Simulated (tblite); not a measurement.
**Relaxed scan, with input and output: C$_{5}$H$_{9}$FOS**

The run: relaxed scan of C$_{5}$H$_{9}$FOS, SMILES C[C@@H]1[C@@H](CF)C[S@@]1=O. Method and program: GFN2-xTB relaxed scan under a harmonic restraint, gas phase (tblite 0.8.0).

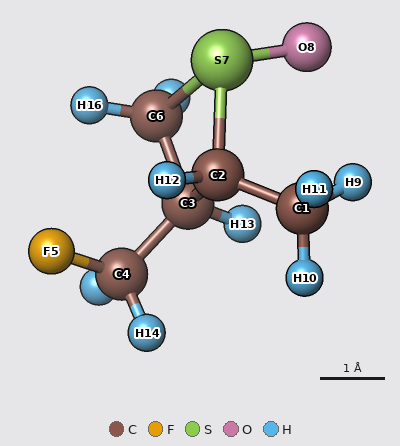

Fig. 1: The input geometry (ball-and-stick view, seen at a tilt; atoms are numbered from 1 in the order of the input). Bond lengths as drawn: C–C 1.51 to 1.53 Å, C–F 1.38 Å, C–H 1.09 Å, C–S 1.87 to 1.88 Å and O–S 1.46 Å.

Input file
```
{"job": {"xc": "GFN2-xTB", "basis": "xTB", "coordinate": [["t", [1, 5, 7, 6], 0.3333333333333333], ["t", [5, 7, 1, 6], 0.3333333333333333], ["t", [7, 1, 5, 6], 0.3333333333333333]], "kind": "drive"}, "charge": 0, "multiplicity": 1}
C      1.978616    -0.524345     0.086419
C      0.676280     0.072547     0.550554
C     -0.546755    -0.118962    -0.353535
C     -1.511962    -1.216658     0.071217
F     -1.944123    -1.003856     1.359076
C     -1.077179     1.307609    -0.230612
S      0.585917     1.941549     0.330095
O      1.360339     2.253280    -0.868281
H      2.303828    -0.002915    -0.814426
H      1.866537    -1.582875    -0.142653
H      2.749224    -0.410273     0.845234
H      0.445798    -0.148731     1.591796
H     -0.227121    -0.324736    -1.378075
H     -1.028966    -2.198882     0.060781
H     -2.405451    -1.228601    -0.561262
H     -1.787581     1.424726     0.583191
H     -1.444398     1.773154    -1.139429
```

The first line tells a small driver script what to run in tblite; the rest is the geometry in Å.

Hardware: 1 CPU thread, shared host.

Run as:
```bash
OMP_NUM_THREADS=1 python <driver script> task.json out
```

Output
```
point  coordinate     E/eV
  0    -43.900     -743.24418
  1    -33.900     -742.69329
  2    -21.900     -741.91498
  3     -9.400     -741.01910
  4     21.500     -742.00389
  5     33.100     -742.75963
  6     42.600     -743.24685
  7     49.300     -743.36987
```

Results in brief

```json
{"quantity": "outcome", "value": "converged"}
{"quantity": "wall time", "value": "7.9 s"}
{"quantity": "peak memory", "value": "0.19 GiB"}
```

Hardware: one thread of AMD EPYC. The machine was shared with other jobs.
